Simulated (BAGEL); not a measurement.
# FCI/3-21G (density fitting with qzvpp-jkfit) run of HLi (SMILES [LiH])

What is the vertical singlet–triplet gap of HLi at FCI/3-21G (density fitting with qzvpp-jkfit)? 

Program for the calculation: BAGEL 1.2.2.

**1. The molecule**

The species is HLi (2 atoms), typed as a singlet with charge 0. SMILES: `[LiH]`. Geometry: the measured bond length.

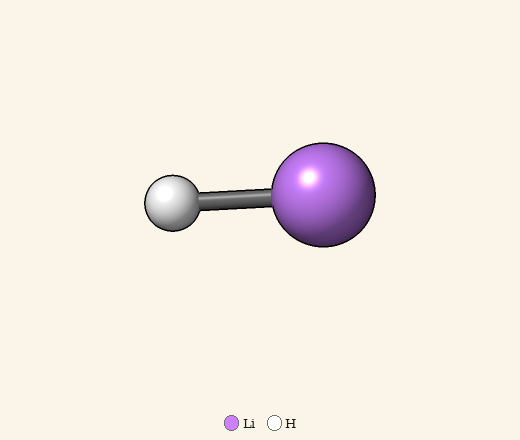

The structure, seen from a chosen angle (lithium purple, hydrogen white).

**2. A single-point energy at FCI/3-21G (density fitting with qzvpp-jkfit)**

Input file fci.json:

```json
{ "bagel": [

{
  "title": "molecule",
  "basis": "3-21g",
  "df_basis": "qzvpp-jkfit",
  "angstrom": "true",
  "geometry": [
    { "atom": "Li", "xyz": [       0.000000,       0.000000,       0.000000 ] },
    { "atom": "H", "xyz": [       0.000000,       0.000000,       1.595700 ] }
  ]
},

{ "title": "hf" },

{ "title": "fci", "nstate": 1 }

]}
```

The run is started by

```
BAGEL_NUM_THREADS=1 BAGEL fci.json > fci.out
```

Log:

```text
* using 1 threads per process

  ===============================================================
  ===============================================================

  *** Geometry ***

  { "atom" : "Li", "xyz" : [      0.000000,      0.000000,      0.000000 ] },
  { "atom" : "H", "xyz" : [      0.000000,      0.000000,      3.015436 ] },

  Number of auxiliary basis functions:       69

  Since a DF basis is specified, we compute 2- and 3-index integrals:
    o Being stored without compression. Storage requirement is 0.000 GB

  Number of basis functions:       11
  Number of electrons      :        4

    * METHOD: MOLECULE                             0.01

  *** RHF ***

  === Nuclear Repulsion ===
     0.9948810127

      * DIIS with orbital gradients will be used.

  === RHF iteration (3-21g) ===
      0         -7.91898474          0.02085771           0.00
      1         -7.92926956          0.00250567           0.00
      2         -7.92961345          0.00026934           0.00
      3         -7.92962180          0.00003490           0.00
      4         -7.92962186          0.00000762           0.00
      5         -7.92962186          0.00000117           0.00
      6         -7.92962186          0.00000010           0.00
      7         -7.92962186          0.00000001           0.00
    * SCF iteration converged.

    * Permanent dipole moment:
           (    0.000000,    -0.000000,     2.319073) a.u.

    * METHOD: HF                                   0.02

  ---------------------------
        FCI calculation
  ---------------------------

  Performs exactly the same way as Knowles & Handy 1984 CPL

  o alpha-beta strings
      length:           110
  o size of the space
      determinant space:  3025
      spin-adapted space: 1210

  o single displacement lists (alpha)
      length:          1100
  o single displacement lists (beta)
      length:          1100
 Constructing space of all determinants that can formed by removing 1 electron from 2 alpha and 2 beta electrons.

 Space is made up of 4 determinants.
  o forming links

     guess   0:   closed 11.........          open ...........

  === FCI iteration ===

      0  0        -7.92962186     2.89e-03      0.00
      1  0        -7.94764491     4.78e-04      0.00
      2  0        -7.94860049     1.79e-04      0.00
      3  0        -7.94872820     6.71e-05      0.00
      4  0        -7.94874266     1.72e-05      0.00
      5  0        -7.94874372     4.45e-06      0.00
      6  0        -7.94874378     9.49e-07      0.00
      7  0        -7.94874378     2.02e-07      0.00
      8  0        -7.94874378     2.40e-08      0.00
      9  0        -7.94874378     5.32e-09      0.00
     10  0        -7.94874378     1.21e-09      0.00
     11  0        -7.94874378     1.54e-10      0.00
     12  0 *      -7.94874378     2.07e-11      0.00

     * ci vector, state   0, <S^2> = -0.0000
       22.........     0.9871618605
       2........2.    -0.0699218809
       2....2.....    -0.0571332490

    * METHOD: FCI                                  0.02

  ===============================================================
```

Run time: 0.28 s. Hardware: 1 thread of Intel Xeon Platinum 8488C (Sapphire Rapids), shared host.

**3. The triplet, same level**

Input file fci.json:

```json
{ "bagel": [

{
  "title": "molecule",
  "basis": "3-21g",
  "df_basis": "qzvpp-jkfit",
  "angstrom": "true",
  "geometry": [
    { "atom": "Li", "xyz": [    0.000000,    0.000000,    0.000000 ] },
    { "atom": "H", "xyz": [    0.000000,    0.000000,    1.595700 ] }
  ]
},
{
  "title": "hf"
},
{
  "title": "fci",
  "nstate": 1,
  "nspin": 2
}

]}
```

The run is started by

```
BAGEL_NUM_THREADS=1 BAGEL fci.json > fci.out
```

Log:

```text
* using 1 threads per process

  ===============================================================
  ===============================================================

  *** Geometry ***

  { "atom" : "Li", "xyz" : [      0.000000,      0.000000,      0.000000 ] },
  { "atom" : "H", "xyz" : [      0.000000,      0.000000,      3.015436 ] },

  Number of auxiliary basis functions:       69

  Since a DF basis is specified, we compute 2- and 3-index integrals:
    o Being stored without compression. Storage requirement is 0.000 GB

  Number of basis functions:       11
  Number of electrons      :        4

    * METHOD: MOLECULE                             0.01

  *** RHF ***

  === Nuclear Repulsion ===
     0.9948810127

      * DIIS with orbital gradients will be used.

  === RHF iteration (3-21g) ===
      0         -7.91898474          0.02085771           0.00
      1         -7.92926956          0.00250567           0.00
      2         -7.92961345          0.00026934           0.00
      3         -7.92962180          0.00003490           0.00
      4         -7.92962186          0.00000762           0.00
      5         -7.92962186          0.00000117           0.00
      6         -7.92962186          0.00000010           0.00
      7         -7.92962186          0.00000001           0.00
    * SCF iteration converged.

    * Permanent dipole moment:
           (    0.000000,    -0.000000,     2.319073) a.u.

    * METHOD: HF                                   0.02

  ---------------------------
        FCI calculation
  ---------------------------

  Performs exactly the same way as Knowles & Handy 1984 CPL

  o alpha-beta strings
      length:           176
  o size of the space
      determinant space:  1815
      spin-adapted space: 1485

  o single displacement lists (alpha)
      length:          4455
  o single displacement lists (beta)
      length:           121
 Constructing space of all determinants that can formed by removing 1 electron from 3 alpha and 1 beta electrons.

 Space is made up of 4 determinants.
  o forming links

     guess   0:   closed 1..........          open .11........

  === FCI iteration ===

      0  0        -7.78781908     3.84e-03      0.00
      1  0        -7.84100094     1.58e-03      0.00
      2  0        -7.84543586     2.58e-04      0.00
      3  0        -7.84564516     9.00e-05      0.00
      4  0        -7.84566778     1.84e-05      0.00
      5  0        -7.84566825     3.55e-06      0.00
      6  0        -7.84566828     1.14e-06      0.00
      7  0        -7.84566828     1.40e-07      0.00
      8  0        -7.84566828     3.41e-08      0.00
      9  0        -7.84566828     4.97e-09      0.00
     10  0        -7.84566828     6.66e-10      0.00
     11  0 *      -7.84566828     7.93e-11      0.00

     * ci vector, state   0, <S^2> = 2.0000
       2aa........    -0.9041506808
       2a...a.....     0.2595779308
       2a....a....    -0.2018304706
       2.a..a.....    -0.1454150499
       2a.......a.     0.1415356081
       2.a......a.    -0.1403765298
       2.a.......a     0.0835941281

    * METHOD: FCI                                  0.02

  ===============================================================
```

Wall time 0.28 s (1 thread of Intel Xeon Platinum 8488C (Sapphire Rapids), shared host).

**4. Summary of results**

Level: FCI/3-21G (density fitting with qzvpp-jkfit).

| quantity | value |
| --- | --- |
| singlet: total energy | -7.94874 Eh |
| triplet: total energy | -7.84567 Eh |
| vertical energy of the triplet above the singlet | 2.805 eV |

**Reading.** At this shape the triplet lies 2.80 eV (65 kcal/mol) above the singlet.
